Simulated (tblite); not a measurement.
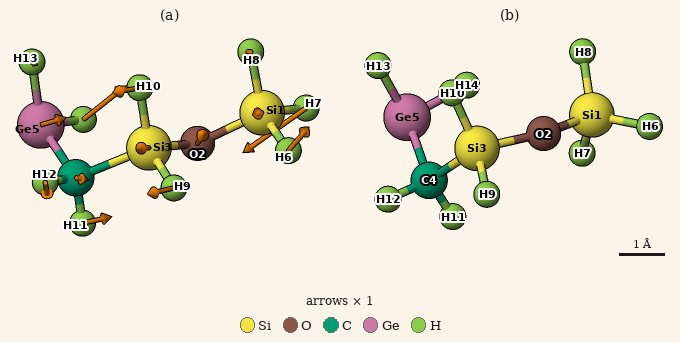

The structure of CH9GeOSi2 (multiplicity 2) before (left) and after (right) a relaxation, at one scale. The orange arrows give the displacements, at their true length.

The picture is a ball-and-stick view, seen from a free direction.

The calculation used GFN2-xTB geometry optimisation, gas phase in tblite. 

What changed between the two?

The largest move after the best rigid fit is that of H7, 1.79 Å. By element the largest moves are H 1.79 Å, O 1.45 Å, Si 0.69 Å, Ge 0.65 Å, C 0.37 Å. Some distances before and after: Si1–Si3 2.745 → 3.154 Å, O2–Si3 1.722 → 1.616 Å, Si1–O2 1.702 → 1.622 Å, C4–Ge5 1.943 → 2.008 Å. Bond angles that change, for instance: Si1–O2–Si3 106.6° → 153.8°, H13–Ge5–H14 109.0° → 99.1°, O2–Si1–H6 110.9° → 103.3°. Among other motions, groups turn about O2–Si3 by about 150°, Si1–O2 by about 130°. Over 166 geometry steps the energy falls by 0.780 eV.

The GFN2-xTB geometry optimisation behind this (14 atoms in its input) took 1.2 s (wall time) on one thread of Arm Neoverse V1, with a peak memory of 0.18 GiB. The host was shared with other jobs, which can slow a run.
